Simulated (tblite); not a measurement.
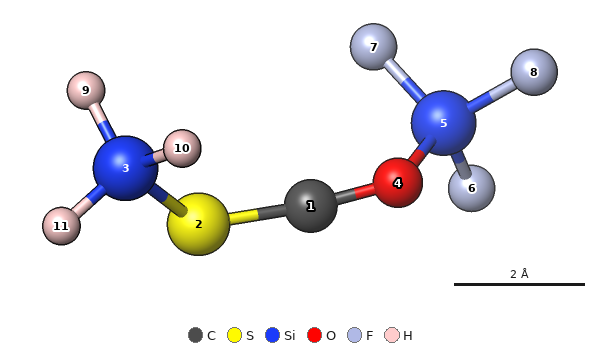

Fig. 1: The starting structure (ball-and-stick view, seen at a tilt; atoms are numbered from 1 in the order of the input).

# Geometry relaxation of CH$_{3}$F$_{3}$OSSi$_{2}$ (part 1 of 2)

System: CH$_{3}$F$_{3}$OSSi$_{2}$, multiplicity 3, SMILES F[Si](F)(F)O[C]S[SiH3].
Method: GFN2-xTB geometry optimisation, gas phase (tblite 0.8.0).

Log:
```
step      E/eV     max force
  0    -779.95530    3.542
  1    -780.65016    2.745
  2    -781.31958    3.661
  3    -781.52439    1.316
  4    -781.59120    1.406
  5    -781.83527    3.162
  6    -781.98561    2.204
  7    -782.05244    0.540
  8    -782.07424    0.502
  9    -782.09836    0.517
 10    -782.12937    0.558
 11    -782.16398    0.625
 12    -782.19667    0.620
 13    -782.22572    0.365
 14    -782.23589    0.313
 15    -782.24419    0.349
 16    -782.25454    0.391
 17    -782.26417    0.355
 18    -782.27189    0.279
 19    -782.27599    0.185
 20    -782.27832    0.127
 21    -782.28039    0.170
 22    -782.28340    0.218
 23    -782.28804    0.239
 24    -782.29362    0.214
 25    -782.29814    0.196
 26    -782.30068    0.154
 27    -782.30272    0.144
 28    -782.30559    0.173
 29    -782.30830    0.173
 30    -782.31013    0.111
 31    -782.31110    0.074
 32    -782.31196    0.087
 33    -782.31330    0.137
 34    -782.31498    0.146
 35    -782.31628    0.087
 36    -782.31686    0.058
 37    -782.31715    0.049
 38    -782.31755    0.067
 39    -782.31814    0.089
 40    -782.31868    0.071
 41    -782.31895    0.040
 42    -782.31908    0.040
 43    -782.31923    0.039
 44    -782.31958    0.075
 45    -782.32035    0.120
 46    -782.32176    0.151
 47    -782.32342    0.129
 48    -782.32456    0.083
 49    -782.32522    0.083
 50    -782.32586    0.088
 51    -782.32734    0.152
 52    -782.33043    0.236
 53    -782.33542    0.294
 54    -782.34102    0.253
 55    -782.34620    0.254
 56    -782.34506    0.324
 57    -782.35204    0.199
 58    -782.35404    0.172
 59    -782.35848    0.183
 60    -782.36231    0.166
 61    -782.36406    0.362
 62    -782.36836    0.118
 63    -782.36954    0.088
 64    -782.37006    0.159
 65    -782.37075    0.064
 66    -782.37116    0.101
 67    -782.37182    0.082
 68    -782.37261    0.060
 69    -782.37325    0.047
 70    -782.37355    0.033
 71    -782.37368    0.027
 72    -782.37382    0.035
 73    -782.37406    0.052
 74    -782.37436    0.056
 75    -782.37463    0.041
 76    -782.37483    0.032
 77    -782.37497    0.028
 78    -782.37510    0.033
 79    -782.37521    0.030
 80    -782.37535    0.029
 81    -782.37555    0.035
 82    -782.37586    0.055
 83    -782.37624    0.068
 84    -782.37655    0.047
 85    -782.37676    0.052
 86    -782.37696    0.052
 87    -782.37721    0.058
 88    -782.37775    0.085
 89    -782.37838    0.086
 90    -782.37898    0.084
 91    -782.37964    0.097
 92    -782.38051    0.095
 93    -782.38163    0.127
 94    -782.38314    0.142
 95    -782.38449    0.123
 96    -782.38495    0.156
 97    -782.38616    0.130
 98    -782.38671    0.078
 99    -782.38752    0.080
100    -782.38885    0.091
101    -782.39024    0.106
102    -782.39157    0.112
103    -782.39265    0.091
104    -782.39202    0.191
105    -782.39400    0.057
106    -782.39443    0.049
107    -782.39515    0.058
108    -782.39548    0.048
109    -782.39626    0.060
110    -782.39673    0.059
111    -782.39703    0.060
112    -782.39731    0.038
113    -782.39769    0.048
114    -782.39817    0.050
115    -782.39873    0.050
116    -782.39913    0.056
117    -782.39967    0.058
118    -782.40053    0.057
119    -782.40125    0.062
120    -782.40185    0.059
121    -782.40221    0.033
122    -782.40245    0.033
123    -782.40264    0.032
124    -782.40283    0.041
125    -782.40305    0.042
126    -782.40331    0.048
127    -782.40355    0.039
128    -782.40368    0.023
129    -782.40371    0.010
130    -782.40373    0.008
131    -782.40375    0.010
132    -782.40376    0.011
133    -782.40378    0.013
134    -782.40380    0.012
135    -782.40382    0.012
136    -782.40385    0.011
137    -782.40387    0.010
138    -782.40390    0.011
139    -782.40391    0.007
```

Trajectory as extended XYZ (Å, eV, eV/Å), 29 frames, from step=0 to step=139:
```
11
Properties=species:S:1:pos:R:3:forces:R:3 step=0 energy=-779.95530
C     0.3899   -0.2197   -0.4426    0.1750  -1.0400  -0.0480
S    -0.0001   -1.5985    0.6219    0.3670   2.6570  -2.3130
Si    0.8022   -1.9046    2.6094   -0.2500   1.0970   0.0330
O     0.8297    0.9283   -1.0982   -2.6910   0.3740   1.1700
Si   -0.2170    2.2568   -1.5464    0.3520   0.1270   0.3240
F    -0.9564    1.9539   -3.0201    1.1820   0.5840   2.4510
F    -1.4105    2.5153   -0.3665    2.0290  -0.3990  -2.1370
F     0.7141    3.6740   -1.6883   -1.7230  -2.6730   0.2170
H    -0.1096   -1.3346    3.5485   -0.5570   0.3340   0.3850
H     2.0437   -1.2536    2.7135    1.0860   0.5850  -0.0430
H     0.9144   -3.2696    2.8494    0.0320  -1.6470  -0.0400
11
Properties=species:S:1:pos:R:3:forces:R:3 step=5 energy=-781.83527
C     0.5625   -0.3124   -0.5579    1.1120  -0.2510  -0.3740
S    -0.0602   -1.3861    0.4790   -0.5610  -0.0610   0.4590
Si    0.8337   -1.8631    2.6441   -0.1570   0.3590   0.0240
O     0.5672    0.9563   -0.9325    1.2990  -2.3250   1.2560
Si   -0.1814    2.1649   -1.4825   -2.0930   2.1960  -0.8940
F    -0.8824    1.9871   -2.8884    0.0210  -0.1500  -0.0950
F    -1.3424    2.5274   -0.4679   -0.2270   0.2210   0.0880
F     0.6476    3.4834   -1.6683    0.4580  -0.0220   0.1200
H    -0.1673   -1.2969    3.5646    0.1840  -0.0500  -0.2940
H     2.1263   -1.2028    2.7007    0.0020   0.0260  -0.0510
H     0.8969   -3.3102    2.7897   -0.0380   0.0570  -0.2390
11
Properties=species:S:1:pos:R:3:forces:R:3 step=10 energy=-782.12937
C     0.6938   -0.3739   -0.5661   -0.1490   0.4090   0.3490
S    -0.1124   -1.3575    0.5118    0.2280   0.2760  -0.1400
Si    0.8235   -1.8133    2.6164    0.1600  -0.2150  -0.3950
O     0.5712    0.9257   -0.8739   -0.1720  -0.3050   0.0000
Si   -0.2530    2.1655   -1.4623    0.2470  -0.3450   0.1900
F    -0.8830    1.9618   -2.9010    0.0010  -0.0530   0.2040
F    -1.3989    2.5780   -0.4506    0.0170   0.0380  -0.1370
F     0.7009    3.4162   -1.6342   -0.0610  -0.3620   0.1600
H    -0.1613   -1.2845    3.5303   -0.1640   0.1690   0.0680
H     2.1353   -1.1885    2.6866   -0.0630   0.0400  -0.0810
H     0.8843   -3.2821    2.7237   -0.0430   0.3500  -0.2180
11
Properties=species:S:1:pos:R:3:forces:R:3 step=15 energy=-782.24419
C     0.7690   -0.3496   -0.4660    0.0810  -0.0230   0.0300
S    -0.1137   -1.3244    0.5313   -0.1790  -0.2900   0.0750
Si    0.8115   -1.7643    2.5299   -0.0160   0.1170   0.1510
O     0.5590    0.8829   -0.8567    0.0370   0.1490   0.0250
Si   -0.2810    2.1020   -1.4110    0.0660   0.1500  -0.0880
F    -0.8893    1.9141   -2.8580   -0.0820  -0.0920   0.0810
F    -1.4407    2.6247   -0.4718    0.0300  -0.1380  -0.0280
F     0.7525    3.2827   -1.5569    0.0650   0.0380   0.0560
H    -0.1581   -1.2468    3.4829   -0.0200   0.0830  -0.0240
H     2.1244   -1.1632    2.6470    0.0480   0.1220  -0.1200
H     0.8668   -3.2106    2.6099   -0.0290  -0.1150  -0.1560
11
Properties=species:S:1:pos:R:3:forces:R:3 step=20 energy=-782.27832
C     0.7810   -0.3394   -0.3986   -0.0390  -0.0760  -0.0120
S    -0.1359   -1.3667    0.5270    0.0610   0.0380  -0.0410
Si    0.8110   -1.7409    2.5329   -0.0730   0.0240  -0.0610
O     0.5677    0.8810   -0.8315    0.0290  -0.0010   0.1150
Si   -0.2613    2.0988   -1.4063    0.0260  -0.0620   0.0600
F    -0.9190    1.8701   -2.8243    0.0370  -0.0080  -0.0070
F    -1.4450    2.5968   -0.4858    0.0090  -0.0220   0.0480
F     0.7933    3.2644   -1.5181   -0.0320   0.0380  -0.0480
H    -0.1683   -1.2030    3.4686    0.0730   0.0060   0.0000
H     2.1252   -1.1170    2.5918   -0.0980   0.0290  -0.0760
H     0.8518   -3.1964    2.5250    0.0060   0.0340   0.0230
11
Properties=species:S:1:pos:R:3:forces:R:3 step=25 energy=-782.29814
C     0.7827   -0.3689   -0.4042    0.0300   0.1040  -0.0120
S    -0.1443   -1.3953    0.5034   -0.1560  -0.0840  -0.0850
Si    0.7797   -1.7227    2.5018    0.0640  -0.0230   0.0530
O     0.5908    0.8909   -0.7318    0.0700   0.0740  -0.0780
Si   -0.2335    2.0774   -1.3799   -0.0650   0.0330   0.0060
F    -0.9016    1.8407   -2.7941    0.0880  -0.0560   0.0310
F    -1.4299    2.5550   -0.4638    0.0180   0.0140   0.0620
F     0.7830    3.2742   -1.5311   -0.0360  -0.0950   0.0270
H    -0.1468   -1.1647    3.4780    0.0050  -0.0230  -0.0390
H     2.0745   -1.0618    2.5061   -0.0170   0.0100  -0.0460
H     0.8457   -3.1773    2.4963   -0.0020   0.0460   0.0820
11
Properties=species:S:1:pos:R:3:forces:R:3 step=30 energy=-782.31013
C     0.7836   -0.3627   -0.3871   -0.0030  -0.0420   0.0140
S    -0.1752   -1.4166    0.4634    0.0570   0.0950   0.0060
Si    0.7673   -1.7099    2.4753   -0.0360   0.0320  -0.0290
O     0.6277    0.9056   -0.7053   -0.0460  -0.0690  -0.0120
Si   -0.2377    2.0648   -1.3531    0.0440   0.0020   0.0190
F    -0.8718    1.7995   -2.7757   -0.0310  -0.0530   0.0180
F    -1.4263    2.5434   -0.4283   -0.0040  -0.0110   0.0050
F     0.7776    3.2549   -1.5243    0.0260   0.0780   0.0260
H    -0.1360   -1.1475    3.4702   -0.0250  -0.0080  -0.0520
H     2.0475   -1.0242    2.4401    0.0080   0.0020  -0.0540
H     0.8436   -3.1598    2.5053    0.0110  -0.0280   0.0570
11
Properties=species:S:1:pos:R:3:forces:R:3 step=35 energy=-782.31628
C     0.7936   -0.3694   -0.3813    0.0310   0.0150  -0.0450
S    -0.1879   -1.4128    0.4495   -0.0440  -0.0640   0.0400
Si    0.7552   -1.6983    2.4512    0.0400  -0.0420   0.0180
O     0.6368    0.8994   -0.6931    0.0630   0.0300  -0.0190
Si   -0.2233    2.0638   -1.3339   -0.0180  -0.0020  -0.0170
F    -0.8629    1.7529   -2.7462   -0.0050   0.0310   0.0310
F    -1.4181    2.5268   -0.4075    0.0270   0.0110  -0.0170
F     0.7776    3.2685   -1.5070   -0.0490  -0.0330   0.0260
H    -0.1441   -1.1347    3.4454   -0.0450   0.0290  -0.0150
H     2.0277   -0.9993    2.3719   -0.0100  -0.0210  -0.0110
H     0.8457   -3.1493    2.5316    0.0090   0.0460   0.0090
11
Properties=species:S:1:pos:R:3:forces:R:3 step=40 energy=-782.31868
C     0.7961   -0.3752   -0.3900   -0.0250  -0.0370   0.0150
S    -0.1916   -1.4131    0.4504    0.0410   0.0400  -0.0410
Si    0.7559   -1.6989    2.4522   -0.0280   0.0510   0.0040
O     0.6581    0.8978   -0.7022   -0.0140  -0.0260   0.0010
Si   -0.2219    2.0576   -1.3292    0.0140  -0.0170   0.0180
F    -0.8677    1.7510   -2.7382   -0.0190   0.0080  -0.0080
F    -1.4116    2.5293   -0.4025   -0.0100  -0.0220   0.0230
F     0.7651    3.2725   -1.4942    0.0220   0.0130   0.0010
H    -0.1615   -1.1261    3.4278    0.0100   0.0130  -0.0290
H     2.0271   -1.0022    2.3536    0.0050  -0.0020   0.0160
H     0.8523   -3.1449    2.5528    0.0040  -0.0200  -0.0010
11
Properties=species:S:1:pos:R:3:forces:R:3 step=45 energy=-782.32035
C     0.8030   -0.3879   -0.3951    0.0480   0.0650  -0.0690
S    -0.1917   -1.4162    0.4361   -0.0550  -0.0960   0.0450
Si    0.7479   -1.6828    2.4435    0.0320  -0.0820  -0.0320
O     0.6683    0.8876   -0.6987    0.0180   0.0190  -0.0310
Si   -0.2159    2.0489   -1.3159   -0.0240   0.0230  -0.0150
F    -0.8767    1.7463   -2.7204    0.0190   0.0220   0.0260
F    -1.4081    2.5088   -0.3846    0.0270  -0.0200   0.0150
F     0.7695    3.2676   -1.4784   -0.0250  -0.0390   0.0070
H    -0.1731   -1.0983    3.4029   -0.0290   0.0320   0.0260
H     2.0228   -0.9948    2.3379    0.0090   0.0150   0.0220
H     0.8544   -3.1317    2.5532   -0.0180   0.0610   0.0060
11
Properties=species:S:1:pos:R:3:forces:R:3 step=50 energy=-782.32586
C     0.8149   -0.4244   -0.4564    0.0040  -0.0550   0.0370
S    -0.1842   -1.4452    0.3898    0.0750   0.0260  -0.0300
Si    0.7287   -1.6503    2.4191    0.0160   0.0560   0.0170
O     0.7115    0.8603   -0.7362   -0.0220  -0.0460  -0.0150
Si   -0.2090    2.0312   -1.2807    0.0030  -0.0210  -0.0040
F    -0.9045    1.7698   -2.6745   -0.0200   0.0120  -0.0350
F    -1.3830    2.4299   -0.3007    0.0120   0.0160   0.0340
F     0.7651    3.2575   -1.4354   -0.0080   0.0270   0.0190
H    -0.2189   -1.0072    3.3194    0.0290  -0.0300  -0.0110
H     2.0200   -0.9891    2.3369   -0.0120   0.0590  -0.0150
H     0.8598   -3.0850    2.5994   -0.0760  -0.0440   0.0020
11
Properties=species:S:1:pos:R:3:forces:R:3 step=55 energy=-782.34620
C     0.9058   -0.5561   -0.6084    0.0140  -0.0520   0.0170
S    -0.0808   -1.5768    0.2491    0.0800  -0.0010  -0.0460
Si    0.6996   -1.5248    2.3406   -0.1610   0.1010   0.1030
O     0.7944    0.7284   -0.8805   -0.1360   0.1950  -0.0880
Si   -0.1921    1.9421   -1.1719   -0.0070  -0.0760   0.0570
F    -1.0008    1.8529   -2.5306    0.0240   0.0030   0.1680
F    -1.2456    2.1868   -0.0111    0.0750  -0.0400  -0.1600
F     0.7255    3.2188   -1.2550    0.0160  -0.0420   0.0060
H    -0.3134   -0.7502    3.0569    0.0890  -0.0800  -0.0170
H     1.9827   -0.8396    2.2861   -0.0210  -0.0780  -0.0330
H     0.7251   -2.9338    2.7054    0.0280   0.0700  -0.0070
11
Properties=species:S:1:pos:R:3:forces:R:3 step=60 energy=-782.36231
C     0.9730   -0.6291   -0.7041   -0.0310  -0.0710   0.0620
S    -0.0006   -1.6655    0.1549    0.1230   0.0900  -0.0680
Si    0.6411   -1.4172    2.2833    0.0450  -0.0200  -0.0360
O     0.8344    0.6505   -0.9949   -0.0680   0.0410   0.0100
Si   -0.1709    1.8758   -1.0827   -0.0050  -0.0330   0.0400
F    -1.0786    1.8954   -2.3743   -0.0420  -0.0060  -0.0030
F    -1.1566    1.9994    0.1514    0.0330  -0.0210  -0.0390
F     0.7252    3.1686   -1.1157    0.0430  -0.0020   0.0020
H    -0.3837   -0.5591    2.8551   -0.0300  -0.0190   0.0540
H     1.9496   -0.7810    2.2426   -0.0150  -0.0200  -0.0340
H     0.6675   -2.7902    2.7649   -0.0530   0.0620   0.0120
11
Properties=species:S:1:pos:R:3:forces:R:3 step=65 energy=-782.37075
C     1.0466   -0.6795   -0.7727   -0.0060   0.0000  -0.0100
S     0.1104   -1.7462    0.0821    0.0150  -0.0010   0.0070
Si    0.6015   -1.3260    2.2209    0.0180   0.0440   0.0160
O     0.8272    0.5764   -1.1139    0.0060   0.0520   0.0370
Si   -0.1573    1.8143   -1.0104   -0.0210   0.0110  -0.0250
F    -1.1482    1.9335   -2.2332   -0.0120  -0.0030  -0.0080
F    -1.0639    1.8375    0.2871    0.0000  -0.0270   0.0320
F     0.7311    3.1143   -0.9870    0.0270  -0.0220  -0.0210
H    -0.4314   -0.4160    2.6967   -0.0140  -0.0360  -0.0200
H     1.9174   -0.7070    2.2029    0.0210  -0.0190  -0.0220
H     0.5672   -2.6536    2.8080   -0.0350  -0.0010   0.0160
```

Cost: the GFN2-xTB geometry optimisation behind this (11 atoms in its input) took 3.2 s (wall time) on one thread of AMD EPYC 9R45. The host was shared with other jobs.
